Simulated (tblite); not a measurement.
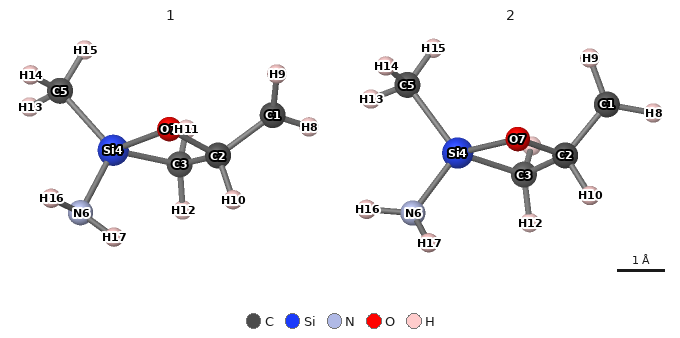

Two geometries of C4H10NOSi (multiplicity 2), drawn at one scale. One is the start of a relaxation, the other its converged end. The picture is a ball-and-stick view, seen at a tilt.

These are results of GFN2-xTB geometry optimisation, gas phase in tblite 0.8.0, not measurements. 

### Which geometry has the lower energy?

Structure 2 is the relaxed one. The energy falls by 13.9 kcal/mol in 108 geometry steps. The largest move after the best rigid fit is that of H9, 0.99 Å. Largest moves by element: H 0.99 Å, C 0.30 Å, O 0.29 Å, N 0.17 Å, Si 0.17 Å. Among the contacts that change: Si4–C5 1.810 → 1.892 Å, C3–Si4 1.829 → 1.910 Å, Si4–N6 1.692 → 1.719 Å, N6–H16 1.030 → 1.003 Å. Among the angles between lasting bonds that change: Si4–N6–H16 109.2° → 121.0°, H16–N6–H17 104.2° → 111.8°, N6–Si4–O7 105.3° → 112.9°. Among other motions, torsion angles change about C1–C2 by about 35°.

The GFN2-xTB geometry optimisation behind this (17 atoms in its input) took 0.77 s (wall time) on one thread of Arm Neoverse V1, with a peak memory of 0.18 GiB. The host was shared with other jobs, which can slow a run.
